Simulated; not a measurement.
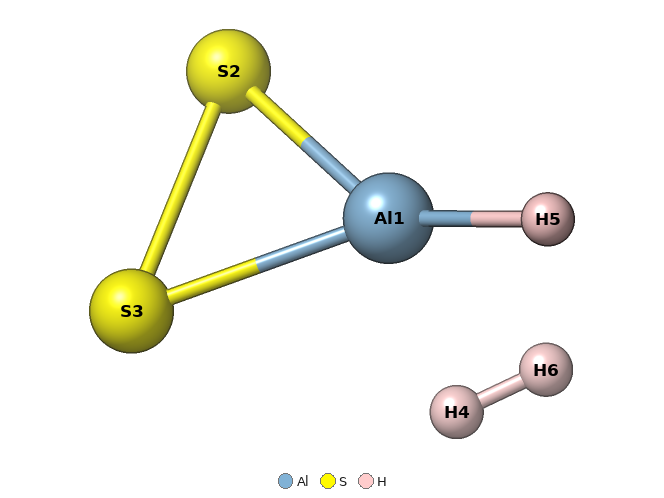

Numbered structure. The geometry was computed by an optimisation with PBE0-D4/def2-TZVP. No frequency run is at hand to confirm it as a minimum.

What are the angles S2–Al1–S3, S2–Al1–H5, S3–Al1–H5, Al1–S2–S3, Al1–S3–S2?

```json
{"angle": "S2–Al1–S3", "degrees": "61.2"}
{"angle": "S2–Al1–H5", "degrees": "147.3"}
{"angle": "S3–Al1–H5", "degrees": "148.0"}
{"angle": "Al1–S2–S3", "degrees": "59.6"}
{"angle": "Al1–S3–S2", "degrees": "59.2"}
```

Time and hardware: the PBE0-D4/def2-TZVP run behind this (6 atoms in its input) needed 16 s (wall time) on 2 threads of Arm Neoverse V2. The host was shared, so the time is rough. The program was a development build.
